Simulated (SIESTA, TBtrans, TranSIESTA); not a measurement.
# Transport through 3 W atoms in a Li chain (relaxed at zero bias, lead layers held), part 2 of 5

Aim: the current through 3 W atoms in a Li chain (relaxed at zero bias, lead layers held) as the bias grows, with the potential solved under bias. The current runs along the third cell vector; the first and last atoms are layers of the leads.

SIESTA 5.4.2, TranSIESTA 5.4.2 and TBtrans 5.4.2; PBE, numerical atomic orbitals (DZP), PseudoDojo norm-conserving files converted to PSML; Green functions with half-infinite leads (the session's first sound run).

So far. Step 2 (Relaxation with the leads held): The path lists 9 of the run's 10 geometries; the energy of the last one is missing from the table. From the first geometry to the last the energy changes by -0.209 eV. Step 3 (One principal layer of the lead): SIESTA lists orbital radii in bohr. The longest on the lead's atoms, 8.99 bohr, is 4.76 Å, so two such orbitals overlap up to 9.51 Å; the nearest atoms of layers two apart are 11.80 Å apart.

### 4. The junction at zero bias, case first run

This step: PBE, numerical atomic orbitals (DZP), PseudoDojo norm-conserving files converted to PSML; open system by non-equilibrium Green functions (TranSIESTA 5.4.2).

System of this step: 3 W atoms in a Li chain as built, then relaxed. The cell holds 13 atoms: 10 Li and 3 W. Cell: a = 9.000 Å, b = 9.000 Å, c = 36.002 Å, α = 90.0°, β = 90.0°, γ = 90.0°. Regions: left electrode layer, 3 atoms (3 Li); scattering region, 7 atoms (4 Li and 3 W); right electrode layer, 3 atoms (3 Li). Vacuum lies along a and b. The structure's axis is c.

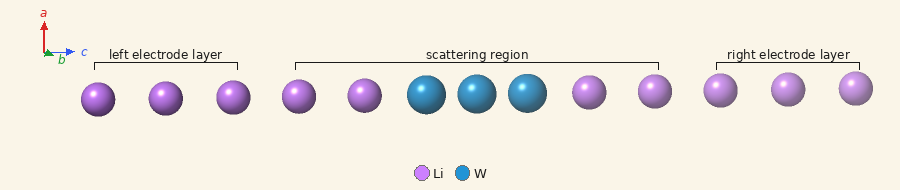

The cell of this step (lithium purple, tungsten blue).

The scattering region is made self-consistent with the leads attached; the density comes from a contour in the complex plane, and the charge is free to flow in or out.

The input, DEV.fdf:

```
SystemLabel DEV
NumberOfAtoms 13
NumberOfSpecies 2
%block ChemicalSpeciesLabel
  1 3 Li
  2 74 W
%endblock ChemicalSpeciesLabel
LatticeConstant 1.0 Ang
%block LatticeVectors
  9.000000 0.000000 0.000000
  0.000000 9.000000 0.000000
  0.000000 0.000000 36.001600
%endblock LatticeVectors
AtomicCoordinatesFormat Ang
%block AtomicCoordinatesAndAtomicSpecies
  4.500000 4.500000 1.475000 1
  4.500000 4.500000 4.425000 1
  4.500000 4.500000 7.375000 1
  4.500000 4.500000 10.236788 1
  4.500000 4.500000 13.101468 1
  4.500000 4.500000 15.798036 2
  4.500000 4.500000 18.000778 2
  4.500000 4.500000 20.203522 2
  4.500000 4.500000 22.900096 1
  4.500000 4.500000 25.764780 1
  4.500000 4.500000 28.626600 1
  4.500000 4.500000 31.576600 1
  4.500000 4.500000 34.526600 1
%endblock AtomicCoordinatesAndAtomicSpecies
XC.Functional GGA
XC.Authors PBE
PAO.BasisSize DZP
PAO.EnergyShift 0.01 Ry
PAO.SplitNorm 0.15
Mesh.Cutoff 300 Ry
ElectronicTemperature 300 K
Spin non-polarized
MaxSCFIterations 200
SCF.MustConverge true
SCF.DM.Tolerance 0.002
SCF.H.Tolerance 0.03 eV
TS.SCF.DM.Tolerance 0.0001
TS.SCF.H.Tolerance 2.205e-04 Ry
SCF.Mixer.Method Pulay
SCF.Mixer.Weight 0.1
SCF.Mixer.History 10
WriteMullikenPop 1
PAO.Polarization.NonPerturbative true
%block kgrid.MonkhorstPack
  1 0 0 0.0
  0 1 0 0.0
  0 0 5 0.0
%endblock kgrid.MonkhorstPack
%block TS.Elecs
  Left
  Right
%endblock TS.Elecs
%block TS.Elec.Left
  HS ELEC.TSHS
  DM-init bulk
  chemical-potential Left
  semi-inf-direction -A3
  electrode-position 1
  bulk true
  Eta 0.0001 eV
  Out-of-core true
  tbt.Out-of-core false
%endblock TS.Elec.Left
%block TS.Elec.Right
  HS ELEC.TSHS
  DM-init bulk
  chemical-potential Right
  semi-inf-direction +A3
  electrode-position end -1
  bulk true
  Eta 0.0001 eV
  Out-of-core true
  tbt.Out-of-core false
%endblock TS.Elec.Right
%block TS.ChemPots
  Left
  Right
%endblock TS.ChemPots
%block TS.ChemPot.Left
  mu V/2
  contour.eq
    begin
      C-Left
      T-Left
    end
%endblock TS.ChemPot.Left
%block TS.Contour.C-Left
  part circle
  from -100.0 eV + V/2 to -10 kT + V/2
  points 40
  method g-legendre
%endblock TS.Contour.C-Left
%block TS.Contour.T-Left
  part tail
  from prev to inf
  points 10
  method g-fermi
%endblock TS.Contour.T-Left
%block TS.ChemPot.Right
  mu -V/2
  contour.eq
    begin
      C-Right
      T-Right
    end
%endblock TS.ChemPot.Right
%block TS.Contour.C-Right
  part circle
  from -100.0 eV - V/2 to -10 kT - V/2
  points 40
  method g-legendre
%endblock TS.Contour.C-Right
%block TS.Contour.T-Right
  part tail
  from prev to inf
  points 10
  method g-fermi
%endblock TS.Contour.T-Right
TS.Elecs.Neglect.Principal true
TS.Contours.Eq.Pole 2.5 eV
%block TS.Contours.nEq
  neq
%endblock TS.Contours.nEq
%block TS.Contour.nEq.neq
  part line
  from -|V|/2 - 5 kT to |V|/2 + 5 kT
  delta 0.02 eV
  method mid-rule
%endblock TS.Contour.nEq.neq
SaveElectrostaticPotential true
DM.UseSaveDM true
SolutionMethod transiesta
TS.Voltage 0 eV
TS.SCF.dQ.Converge false
TS.Contours.nEq.Eta 0.005 eV
```

Command:

```bash
$ OMP_NUM_THREADS=1 mpirun -n 4 siesta DEV.fdf > main.scf0.out
```

Output:

```text
[set-up: chosen lines alone; mixer, timer, moment and ruler lines and repeats of a warning are left out throughout]
                           *  WELCOME TO SIESTA  *
reinit: Reading from file DEV.fdf
reinit: System Label: DEV
Semicore shell(s) with  2 electrons included in the valence for Li
Semicore shell(s) with  8 electrons included in the valence for W
# WARNING: This information might be incomplete!
siesta: System type = bulk
initatomlists: Number of atoms, orbitals, and projectors:     13   117   176
redata: Spin configuration                          = none
redata: Mesh Cutoff                                 =   300.0000 Ry
redata: Max. number of SCF Iter                     =      200
Total number of electrons:    72.000000
siesta: k-grid: Number of k-points = 3
ts: Voltage                                         =    0.0000 Volts
ts: Electronic temperature                          =  300.000000 K
ts: Solution method                                 =    BTD
ts:           >> Electrodes <<
ts: >> Left
ts:   Semi-infinite direction for electrode         = negative wrt. E3
ts:   Chemical shift                                =    0.000000 eV
ts:   Electronic temperature                        =  300.000000 K
ts:   Bulk H, S in electrode region                 =    T
ts: >> Right
ts:   Semi-infinite direction for electrode         = positive wrt. E3
ts:   Chemical shift                                =    0.000000 eV
ts:   Electronic temperature                        =  300.000000 K
ts:   Bulk H, S in electrode region                 =    T
ts:            >> Residual contour <<
ts:    Number of poles                              =   16
ts:          >> Equilibrium contour <<
 Left principal cell is perfect!
 Right principal cell is perfect!
Attempting to read DM, EDM from TSDE file... Failed...
Attempting to read DM from file... Failed...
transiesta: Initialization run using siesta
InitMesh: MESH = 96 x 96 x 384 = 3538944
InitMesh: Mesh cutoff (required, used) =   300.000   314.428 Ry
[...]
iscf     Eharris(eV)        E_KS(eV)     FreeEng(eV)     dDmax    Ef(eV) dHmax(eV)
   scf:    1    -7732.675414    -7990.229786    -7990.247810  1.030519 -2.796258 72.246323
   scf:    2    -6410.766545    -7686.355791    -7686.427468  2.151104 -6.658343136.267763
   scf:    3    -8236.949733    -8085.325748    -8085.345750  1.583550 -4.000397 37.799570
   scf:    4    -8019.509714    -8055.046481    -8055.086018  0.173642 -4.170096 54.689295
   scf:    5    -8134.675484    -8110.711771    -8110.738101  0.534665 -3.787210 14.285400
   scf:    6    -8085.410293    -8100.352702    -8100.380547  0.278964 -3.971727 25.546804
   scf:    7    -8098.373622    -8113.260491    -8113.272669  0.482263 -3.494472 13.193712
   scf:    8    -8113.454000    -8113.541152    -8113.565085  0.096544 -3.368116 11.773443
   scf:    9    -8115.471670    -8114.624961    -8114.652635  0.049295 -3.344196  7.854579
   scf:   10    -8115.188461    -8115.629119    -8115.648902  0.087599 -3.473543  1.980848
   scf:   11    -8115.691664    -8115.675179    -8115.696552  0.017732 -3.483092  1.456051
   scf:   12    -8113.712528    -8115.192405    -8115.231859  0.155106 -3.489818  5.167471
   scf:   13    -8115.730287    -8115.482491    -8115.520675  0.029192 -3.468131  3.822929
   scf:   14    -8115.897340    -8115.846621    -8115.876427  0.077419 -3.429152  0.196858
   scf:   15    -8115.830259    -8115.839770    -8115.870752  0.005750 -3.430942  0.509695
   scf:   16    -8115.850244    -8115.846909    -8115.877062  0.009613 -3.426069  0.140676
   scf:   17    -8115.848501    -8115.847899    -8115.877493  0.001505 -3.425717  0.011541
SCF Convergence by DM+H criterion
max |DM_out - DM_in|         :     0.0015045127
max |H_out - H_in|      (eV) :     0.0115406356
SCF cycle converged after 17 iterations
[...]
*  WELCOME TO TRANSIESTA  *
[...]
transiesta: Initializing bulk DM in electrodes.
[...]
transiesta: Charge distribution, target =     72.00000
Total charge                  [Q]  :     72.00218
Device                        [D]  :     53.45284
Left                          [E1] :     8.48522
Left                 / device [C1] :     0.53205
Right                         [E2] :     8.48522
Right                / device [C2] :     0.53206
Other                         [O]  :      0.51478
Excess charge                [dQ]  :  2.18190E-03
ts-q:         D        E1        C1        E2        C2         dQ
ts-q:    53.502     8.485     0.506     8.485     0.506 -0.644E-03
[...]
iscf     Eharris(eV)        E_KS(eV)     FreeEng(eV)     dDmax    Ef(eV) dHmax(eV)
ts-scf:    1    -8200.418316    -8200.366781    -8200.366781  0.051013 -3.425717  0.752204
ts-q:    54.248     8.485     0.509     8.485     0.509  0.752E+00
ts-scf:    2    -8199.312238    -8201.491906    -8201.491906  0.173757 -3.425717  7.761914
ts-q:    53.535     8.485     0.503     8.485     0.503  0.270E-01
ts-scf:    3    -8197.916237    -8200.462002    -8200.462002  0.159926 -3.425717  0.247696
ts-q:    53.546     8.485     0.502     8.485     0.502  0.360E-01
ts-scf:    4    -8200.512901    -8200.489252    -8200.489252  0.007812 -3.425717  0.167120
ts-q:    53.554     8.485     0.501     8.485     0.501  0.419E-01
ts-scf:    5    -8200.521999    -8200.506746    -8200.506746  0.005716 -3.425717  0.127598
ts-q:    53.547     8.485     0.501     8.485     0.501  0.338E-01
ts-scf:    6    -8200.449776    -8200.478285    -8200.478285  0.001729 -3.425717  0.054775
ts-q:    53.533     8.485     0.500     8.485     0.500  0.180E-01
ts-scf:    7    -8200.371771    -8200.425673    -8200.425673  0.004541 -3.425717  0.118432
ts-q:    53.545     8.485     0.500     8.485     0.500  0.303E-01
ts-scf:    8    -8200.511563    -8200.468912    -8200.468912  0.003816 -3.425717  0.033852
ts-q:    53.548     8.485     0.500     8.485     0.500  0.335E-01
ts-scf:    9    -8200.498679    -8200.483823    -8200.483823  0.000873 -3.425717  0.061530
ts-q:    53.544     8.485     0.500     8.485     0.500  0.302E-01
ts-scf:   10    -8200.461368    -8200.472616    -8200.472616  0.001013 -3.425717  0.020548
ts-q:    53.543     8.485     0.500     8.485     0.500  0.288E-01
ts-scf:   11    -8200.463372    -8200.468000    -8200.468000  0.000402 -3.425717  0.003292
ts-q:    53.543     8.485     0.500     8.485     0.500  0.286E-01
ts-scf:   12    -8200.466914    -8200.467458    -8200.467458  0.000066 -3.425717  0.000689
SCF Convergence by DM+H criterion
max |DM_out - DM_in|         :     0.0000664730
max |H_out - H_in|      (eV) :     0.0006893285
     Q(TS) - Q(dev)          :     0.0286276366
SCF cycle converged after 12 iterations
[...]
siesta: E_KS(eV) =            -8115.9377
[...]
Max    0.078095    constrained
[...]
Max    0.078095    constrained
[...]
transiesta: Charge distribution, target =     72.00000
Total charge                  [Q]  :     72.02863
Device                        [D]  :     53.54276
Left                          [E1] :     8.48522
Left                 / device [C1] :     0.50032
Right                         [E2] :     8.48522
Right                / device [C2] :     0.50032
Other                         [O]  :      0.51478
Excess charge                [dQ]  :  2.86276E-02
[...]
siesta: Final energy (eV):
siesta:  Band Struct. =   -2369.278173
siesta:       Kinetic =    3088.257765
siesta:       Hartree =    7618.854828
siesta:         Edftu =       0.000000
siesta:       Eso     =       0.000000
siesta:    Ext. field =       0.000000
siesta:         Exch. =   -1677.806898
siesta:         Corr. =    -106.937268
siesta:     Bulk bias =       0.000000
siesta:   Exch.-corr. =   -1784.744166
siesta:  Ion-electron =  -19210.034621
siesta:       Ion-ion =    2171.728463
siesta:       Ekinion =       0.000000
siesta: D3 dispersion =       0.000000
siesta:         Total =   -8115.937731
ts:         E-dN  =       0.000000
ts:     Band Stru =   -1730.549657
ts:       Kinetic =    2243.554634
ts:      Ion-elec =  -18449.861216
ts:         Total =   -8200.467458
siesta:         Fermi =      -3.425717
siesta: Atomic forces (eV/Ang):
siesta:      1   -0.000000    0.000000   -0.001850
siesta:      2   -0.000000    0.000000    0.030984
siesta:      3    0.000000   -0.000000   -0.025315
siesta:      4   -0.000000    0.000000   -0.078095
siesta:      5    0.000000    0.000000   -0.028439
siesta:      6   -0.000000   -0.000000    0.008288
siesta:      7    0.000000   -0.000000    0.000032
siesta:      8    0.000000   -0.000000   -0.008269
siesta:      9    0.000000   -0.000000    0.028439
siesta:     10    0.000000    0.000000    0.078088
siesta:     11   -0.000000    0.000000    0.025307
siesta:     12    0.000000   -0.000000   -0.030971
siesta:     13   -0.000000    0.000000    0.001846
siesta: ----------------------------------------
siesta:    Tot   -0.000000   -0.000000    0.000046
[...]
WARNING: BASIS_ENTHALPY and BASIS_HARRIS_ENTHALPY files are deprecated. They will be removed in future releases.
[...]
Mulliken Atomic Populations:
Atom #   charge [q] valence [e]  Species
     1    -0.000001    3.000001  Li
     2    -0.002618    3.002618  Li
     3     0.009847    2.990153  Li
     4     0.044818    2.955182  Li
     5    -0.183376    3.183376  Li
     6     0.200148   13.799852  W
     7    -0.166267   14.166267  W
     8     0.200147   13.799853  W
     9    -0.183373    3.183373  Li
    10     0.044821    2.955179  Li
    11     0.009844    2.990156  Li
    12    -0.002616    3.002616  Li
    13    -0.000001    3.000001  Li
--------------------
 Total    -0.028628
dhscf: Vacuum level (max, mean) =    0.088153   -0.035830 eV
[...]
Job completed
Job completed
```

Run time: 29 s. Hardware: 4 MPI ranks of Arm Neoverse V2, shared host; peak memory 1.2 GiB.

Numbers from this step:

| Property | Result |
| --- | --- |
| orbitals | 117 |
| excess charge of the open region | 0.0286 e |

The open region is not held to a fixed charge; it ends 0.029 electron over neutrality, which is small.

### 5. T(E) at 0 V, case first run

This step: PBE, numerical atomic orbitals (DZP), PseudoDojo norm-conserving files converted to PSML; open system by non-equilibrium Green functions (TBtrans 5.4.2).

T(E) comes from the Green function of the saved Hamiltonian with both leads attached, energy by energy.

The input, TBT.fdf:

```
TS.Voltage 0 eV
%block TBT.k
  1 0 0 0.0
  0 1 0 0.0
  0 0 1 0.0
%endblock TBT.k
%block TBT.Contour.line
  from -2.0125 eV to 2.0125 eV
  delta 0.025 eV
  method mid-rule
%endblock TBT.Contour.line
TBT.T.Bulk true
TBT.DOS.Gf true
TBT.T.Eig 3
TBT.Elecs.Eta 0.0001 eV
TBT.DOS.A true
TBT.Current.Orb true
%include DEV.fdf
```

Command:

```bash
$ OMP_NUM_THREADS=1 mpirun -n 4 tbtrans TBT.fdf > main.tbt0.out
```

Output:

```text
[set-up: chosen lines alone; mixer, timer, moment and ruler lines and repeats of a warning are left out throughout]
                           *  WELCOME TO TBtrans  *
reinit: Reading from file TBT.fdf
reinit: System Label: DEV
tbt: Number of transport k-points = 1
tbt: Electronic temperature (reference)             =  300.0000 K
tbt: No applied bias
tbt:           >> Electrodes <<
tbt: >> Left
tbt:   Chemical shift                               =    0.000000 eV
tbt:   Electronic temperature                       =  300.000000 K
tbt:   Electrode self-energy imaginary Eta          =  0.1000E-03 eV
tbt: >> Right
tbt:   Chemical shift                               =    0.000000 eV
tbt:   Electronic temperature                       =  300.000000 K
tbt:   Electrode self-energy imaginary Eta          =  0.1000E-03 eV
ts:              >> TBtrans contour <<
 Left principal cell is perfect!
 Right principal cell is perfect!
Region (7): [A]-device
  [ 4 -- 10 ]
  [ 1 -- 3 ]
  [ 4 -- 5 ]
  [ 11 -- 13 ]
  [ 9 -- 10 ]
Region (2): [TRI] device region
tbt: [memory] sum of electrode and sparse: 396.668 kB
tbt: Estimated file size of DEV.TBT.nc: 3.815 MB
[...]
Currents (ensure entire Fermi function window):
Left -> Right, V [V] / I [A]:  0.00000     V /  0.00000     A
Left -> Right, V [V] / P [W]:  0.00000     V /  0.00000     W
```

Run time: 0.68 s. Hardware: 4 MPI ranks; peak memory 0.19 GiB.

This step gave:

```
transmission at the Fermi level : 0.07557
open channels of the lead       : 0.9995
conductance                     : 0.1488 G₀
thermopower                     : 16.46 μV/K
```

One spin; set to 0 where a lead has no channel. Table of transmission by energy, zero at the Fermi level:

```csv
energy (eV),transmission
-2.0000,0
-1.7500,0
-1.5000,0
-1.2500,0
-1.0000,0
-0.7500,0
-0.5000,0.144
-0.2500,0.366
-0.1750,0.397
0.0000,0.0756
0.2500,0.924
0.5000,0.693
0.7500,0.331
1.0000,0.139
1.2500,0.0537
1.5000,0.290
1.6500,2.00
1.7500,1.80
2.0000,0.799
```

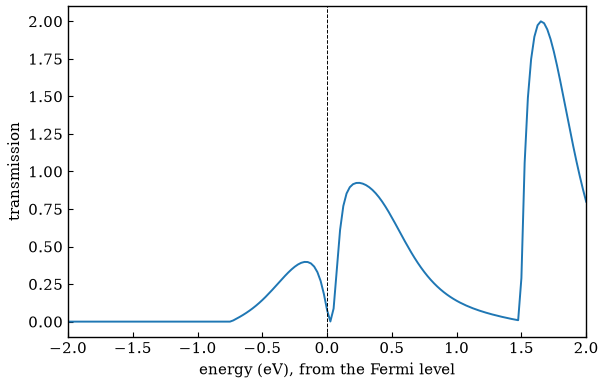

Transmission, plotted against energy.

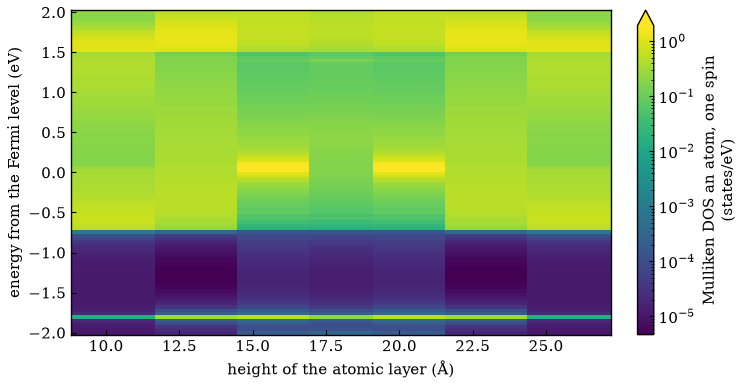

Mulliken DOS an atom, one spin over height of the atomic layer and energy from the Fermi level.

One spin. The open channels of the lead by energy, zero at the Fermi level:

```csv
energy (eV),open channels of the lead
-1.000,5.6e-10
-0.500,0.999
0.000,0.999
0.500,1.000
1.000,1.000
1.500,2.99
2.000,2.00
```

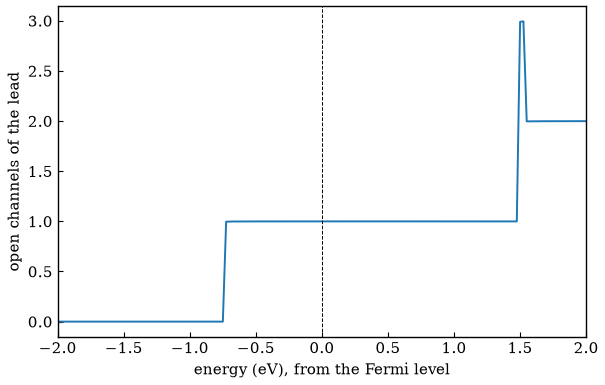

Open channels of the lead, plotted against energy.

The density of states, device has structure finer than the step of the table below, so its rows give means over 0.25 eV, whole bins alone (the curve runs from -2 to 2 eV). Peaks (eV: height): -1.800: 1.76, 0.050: 6.50, 1.625: 5.96.

One spin; device region. Density of states, device against energy, zero at the Fermi level; means over each step:

```csv
energy (eV),"density of states, device (states/eV)"
-1.75,0.178
-1.50,1.0e-4
-1.25,8.3e-5
-1.00,1.4e-4
-0.75,0.738
-0.50,2.30
-0.25,2.29
0.00,4.35
0.25,2.32
0.50,1.71
0.75,1.52
1.00,1.44
1.25,1.41
1.50,3.42
1.75,5.00
```

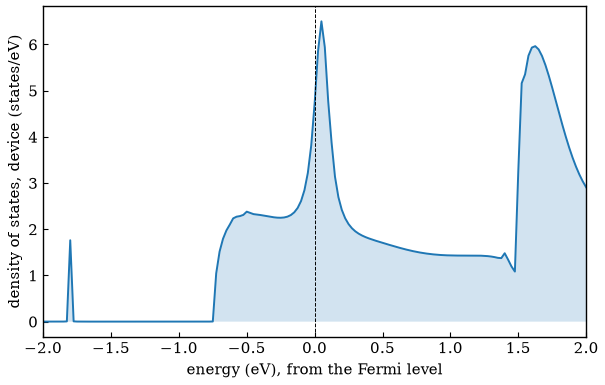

Density of states, device, plotted against energy.

Table of eigenchannel transmission by energy, zero at the Fermi level:

```csv
energy (eV),channel 1,channel 2,channel 3
-2.000,1.3e-13,9.5e-18,6.9e-18
-1.800,1.7e-9,8.2e-18,7.4e-18
-1.600,2.1e-13,1.0e-17,8.7e-18
-1.400,2.1e-13,1.4e-17,1.4e-17
-1.200,5.9e-13,2.4e-17,2.3e-17
-1.000,4.7e-12,5.2e-17,5.2e-17
-0.800,5.5e-10,1.7e-16,1.7e-16
-0.600,0.0726,1.8e-15,1.8e-15
-0.400,0.234,4.0e-15,4.0e-15
-0.200,0.392,3.9e-15,6.7e-16
0.000,0.0756,3.7e-13,4.9e-16
0.200,0.915,1.5e-14,6.6e-16
0.400,0.829,5.1e-15,1.4e-15
0.600,0.535,5.1e-15,5.1e-15
0.800,0.278,3.2e-14,3.2e-14
1.000,0.139,4.3e-13,4.3e-13
1.200,0.0665,2.2e-11,2.2e-11
1.400,0.0222,4.7e-7,4.7e-7
1.600,0.948,0.948,2.5e-10
1.800,0.801,0.801,3.8e-13
2.000,0.399,0.399,2.5e-12
```

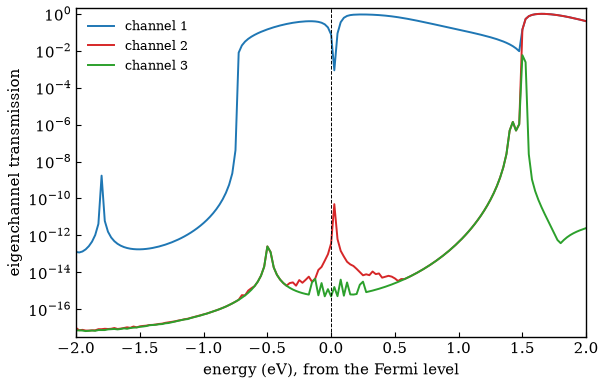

Eigenchannel transmission, plotted against energy.

The conductance is 0.149 G0. That is a thermal mean; T at the Fermi level itself gives 0.0756 G0. By hand: With G0 = 2e²/h = 77.48 µS, G = 0.149 × 77.48 µS = 11.5 µS, a resistance of 86.8 kΩ. The shot noise follows from the channels: F = ΣT(1 − T)/ΣT = 0.0699 / 0.0756 = 0.92.

[end of part 2 of 5]

[Logs are printed without paths, hosts, clocks, repeated set-up lines and the standing remarks that a program may print on its own settings, such as how far it seeks lower states.]

[Hosts, paths, dates, database ids (printed as entryN), source tags and the programs' standing remarks are cut or masked in the printed files.]

[The hand estimate by Mott's formula is printed only where it lies within 25 % of the full integral.]
